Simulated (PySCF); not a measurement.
C5H3F2N

Input

```
{"job": {"xc": "PBE0", "basis": "def2-SVPD", "nstates": 6, "ntriplets": 0, "kind": "uv"}, "charge": 0, "multiplicity": 1}
C      2.252254     0.840120    -0.346685
C      1.347456     0.154189     0.068176
C      0.248026    -0.657950     0.559794
C     -1.045824    -0.464602    -0.222734
F     -0.866746    -0.797135    -1.512274
F     -1.983113    -1.287882     0.289023
C     -1.561169     0.926091    -0.159966
N     -1.962367     2.006577    -0.092122
H      3.054924     1.452427    -0.715678
H      0.037311    -0.436911     1.618593
H      0.483926    -1.732618     0.486584
```

Command:

```sh
OMP_NUM_THREADS=1 python ens_run.py task.json out
```

Geometry: PBE0-D3(BJ)/def2-SVP.

These are results of PBE0/def2-SVPD, SCF density, gas phase (PySCF), not measurements.

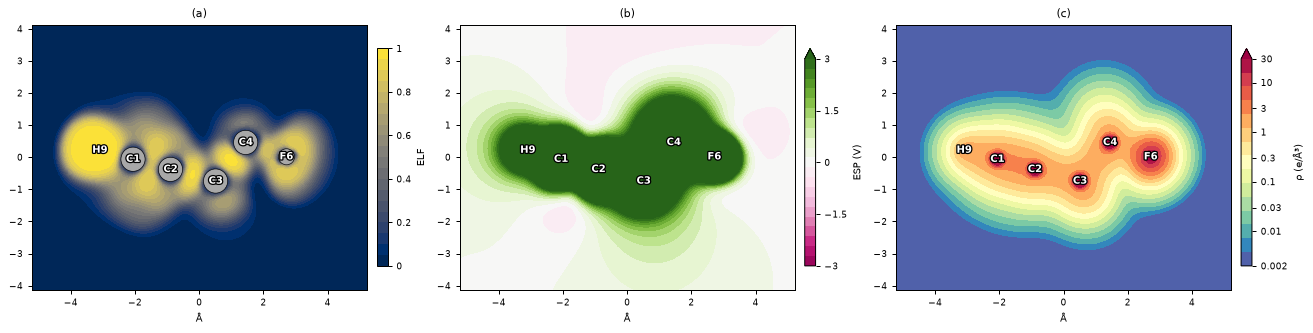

Figure 1. (a) ELF; (b) electrostatic potential; (c) total electron density on the plane of atoms C3, C4 and F6. Grey discs cover the atomic cores in the ELF map.

### What does the map show?

- Atoms in the plane: C, F and H.
- C–C (1.21 Å): the density is about 2.6 e/Å³ at the midpoint; the ELF peaks at about 0.80 between the atoms: a multiple bond.
- C–F (1.35 Å): ρ at the midpoint is about 2.3 e/Å³, with its minimum of 1.8 e/Å³ about 0.5 Å from C; the ELF peaks at about 0.85 between the atoms (a shared but strongly polarised pair).
- C–H (1.07 Å): ρ at the midpoint is about 2 e/Å³; the ELF climbs to about 1 towards the hydrogen, as it does in any bond to H; an ordinary covalent bond to hydrogen.
- The ELF also peaks beside F6, away from the bonds: lone-pair regions.
- In this plane, outside the dense part of the molecule, the potential is most negative (−0.4 V) near C1.

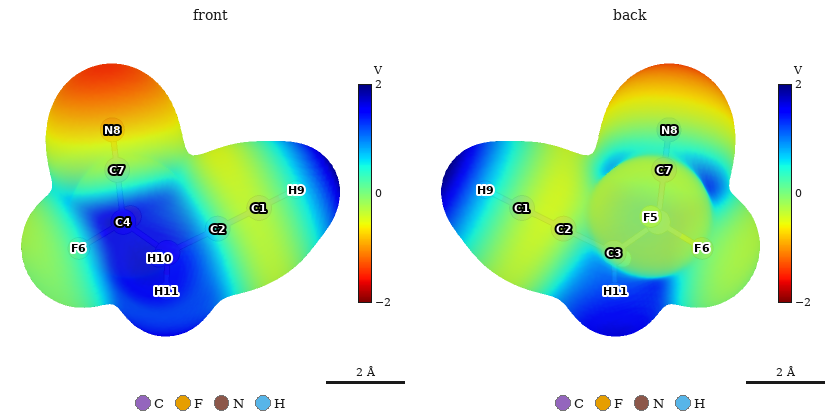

Figure 2. The electrostatic potential painted on the density surface at 0.002 e/bohr³, seen from the front and from behind; red is negative and blue positive.

### Where is the surface potential most negative and most positive?

The most negative region (about −1.4 V) lies over N8, the most positive (about +1.9 V) over H9. N8 is a likely acceptor of a hydrogen bond.

### What dipole moment does the calculation give?

Its dipole moment is 3.10 D.

The TDDFT PBE0/def2-SVPD run behind this (11 atoms in its input) took 26 s (wall time) on one thread of Intel Xeon at 2.8 GHz, with a peak memory of 0.73 GiB. The host was shared with other jobs.
